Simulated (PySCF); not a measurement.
# Frequency calculation of SiNH2F3

- system: SiNH2F3
- method: RKS PBE0-D4/def2-TZVP, density fitting (PySCF 2.14.0)

The geometry comes from this level: PBE0-D4/def2-TZVP.

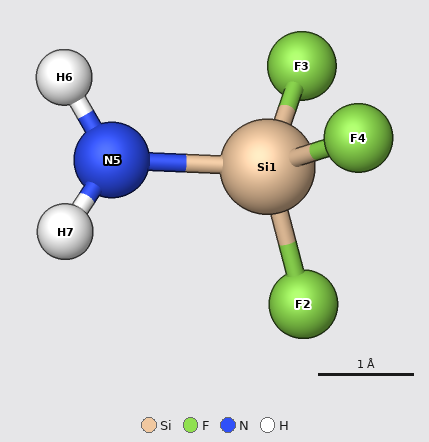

The structure (ball-and-stick view, seen at a tilt; atoms are numbered from 1 in the order of the input). Bond lengths as drawn: F–Si 1.57 to 1.58 Å, H–N 1.01 Å and N–Si 1.67 Å.

### Input file
```python
import json, numpy as np
from pyscf import gto, scf, dft, mp, cc
EV, BOHR = 27.211386245988, 0.529177210903
mol = gto.M(atom="""
Si -0.997705 0.197405 -0.376919
F -0.682330 -1.030639 -1.309896
F -1.486285 -0.301343 1.033981
F -2.239585 0.920672 -1.029530
N 0.377100 1.131295 -0.194363
H 0.490408 1.774668 0.569523
H 1.007375 1.313232 -0.955837
""", basis="def2-tzvp", charge=0, spin=0, max_memory=8670, verbose=0)
def mean_field(mol, dm=None):
    mf = dft.RKS(mol, xc="pbe0").density_fit()
    mf.conv_tol = 1e-9; mf.grids.level = 4
    mf.kernel(dm0=dm)
    if not mf.converged: mf = mf.newton().run(mf.mo_coeff, mf.mo_occ)
    assert mf.converged
    return mf
def d4(mol):
    from pyscf.dispersion.dftd4 import DFTD4Dispersion
    real = gto.M(atom=[(mol.atom_pure_symbol(i), mol.atom_coord(i)) for i in range(7)], unit='B', charge=mol.charge, spin=None, basis='def2-svp', verbose=0)
    r = DFTD4Dispersion(real, xc="pbe0", atm=True).get_dispersion(grad=True); return r["energy"], r["gradient"]
def energy_and_gradient(mol, dm=None):
    mf = mean_field(mol, dm); e, g = d4(mol)
    return mf, (mf.e_tot + e) * EV, (mf.nuc_grad_method().kernel()[:7] + g) * EV / BOHR
out = {}
from pyscf.hessian import thermo
mf = mean_field(mol); n = mol.natm; h = mf.Hessian().kernel(); x0 = mol.atom_coords()
for i in range(n):
    for a in range(3):
        g = []
        for s in (1, -1):
            x = x0.copy(); x[i, a] += s * 0.005; g.append(d4(mol.set_geom_(x, unit='B', inplace=False))[1])
        h[i, :, a, :] += (g[0] - g[1]) / 0.01
for i in range(n): h[i, i] -= h[i].sum(0)  # translational sum rule: the analytic Hessian lacks the grid's response
w = thermo.harmonic_analysis(mol, h, imaginary_freq=False)['freq_wavenumber']; r = w[w > 0] * 1.239842e-4; T = [298.15, 498.15, 698.15, 898.15]
print("Vibrations: " + " ".join(f"{a:.2f}" for a in w) + f" cm⁻¹, zero-point energy {r.sum() / 2:.6f} eV")
A = [r.sum() / 2 + 8.617333e-5 * t * np.log(1 - np.exp(-r / 8.617333e-5 / t)).sum() for t in T]
out.update(energy=(mf.e_tot + d4(mol)[0]) * EV, converged=True, hessian=(h.transpose(0, 2, 1, 3).reshape(3 * n, -1) * EV / BOHR**2).round(5).tolist(), temperatures=T, free_energy=A)
out['s2'] = mf.spin_square()[0]; out['nelec'] = mol.nelec
print(f"Total energy {out['energy']:.6f} eV, <S^2> {out['s2']:.4f}")
json.dump(out, open("out.json", "w"), default=float)
```

Run as:
```bash
OMP_NUM_THREADS=4 python run.py
```

### Log
```
Vibrations: 90.68 237.21 288.55 310.33 343.95 369.85 392.40 781.29 803.69 969.78 1006.04 1017.36 1580.15 3636.03 3730.91 cm⁻¹, zero-point energy 0.964486 eV
Total energy -17549.561758 eV, <S^2> 0.0000
```

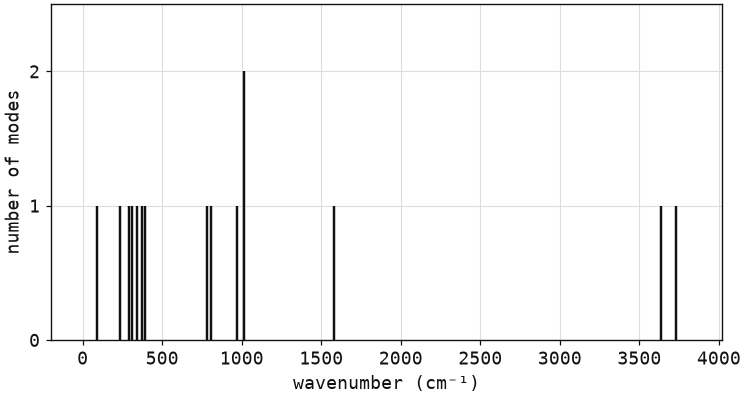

Harmonic vibrational wavenumbers from the force constants; neighbouring modes closer than 17 cm⁻¹ are counted in one stick. 15 modes from 91 to 3731 cm⁻¹, none imaginary.

### Key numbers

```tsv
quantity	value
outcome	converged
total energy	−17549.5618 eV
hardware	4 threads of Arm Neoverse V2, 23 GiB of memory available, shared host
wall time	3.4 min (CPU time 12 min)
peak memory	2.4 GiB
```
